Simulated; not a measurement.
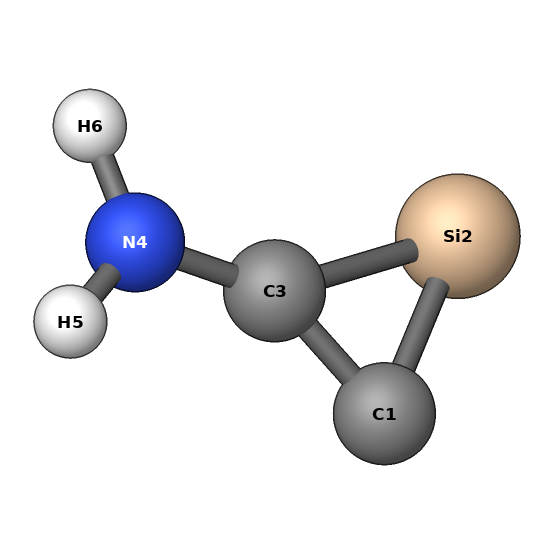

The questions are on Mulliken charges. State: neutral, doublet. The geometry was computed by an optimisation with PBE-D4/def2-SVP. No frequency run is at hand to confirm it as a minimum. Level of theory: UKS PBE-D4/def2-SVP.

**Which atom carries the highest charge (most positive or least negative)?**

H5, H6 (0.14 e).

**And the lowest?**

C1 (−0.26 e).

List the Mulliken charges.

```csv
atom,value (e)
C1,−0.26
Si2,0.10
C3,−0.07
N4,−0.06
H5,0.14
H6,0.14
```

Mulliken values depend strongly on the basis set and can even reverse the polarity of a bond.

The run behind this (6 atoms in its input) took 19 s of wall time on 2 threads of Arm Neoverse V1. The host was shared, so the time is rough. The program was a development build.
